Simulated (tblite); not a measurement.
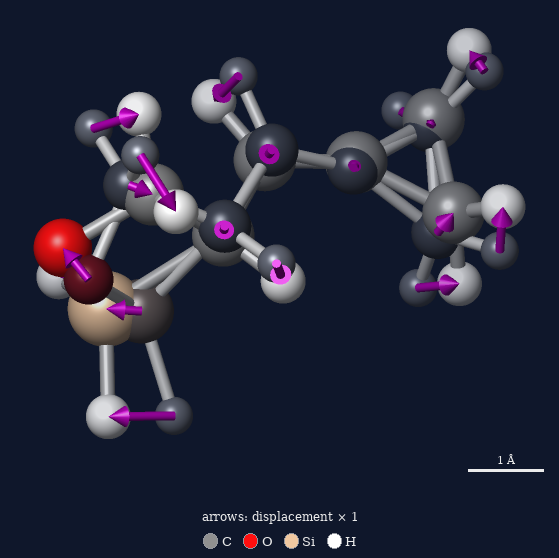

This is a relaxation of C$_{6}$H$_{10}$OSi. The starting structure is drawn faded, the final one solid; purple arrows show the displacements, at their true length. The two geometries are superimposed by the best rigid fit.

Style: ball-and-stick. Shown at a tilt.

Theory: tblite, GFN2-xTB geometry optimisation, gas phase. 

Which element moves most?

Hydrogen: up to 0.95 Å, against 0.56 Å for oxygen.

What happened in the run?

The atom that moves furthest after the best rigid fit is an H atom (0.95 Å). Largest moves by element: H 0.95 Å, O 0.56 Å, Si 0.49 Å, C 0.44 Å. Among the contacts that change: C–Si 1.843 → 1.928 Å, O–Si 1.715 → 1.653 Å, C–O 1.377 → 1.433 Å, C–C 1.512 → 1.464 Å. Among the angles between lasting bonds that change: C–C–O 88.9° → 100.8°, C–Si–O 69.7° → 79.0°, O–C–H 115.8° → 109.2°. Among other motions, torsion angles change about C–C by about 40°, C–O by about 35°, C–C by about 30°. Over 135 geometry steps the energy falls by 121.5 kJ/mol. The run took 1.8 s on 1 thread of Arm Neoverse N1, on a shared host.
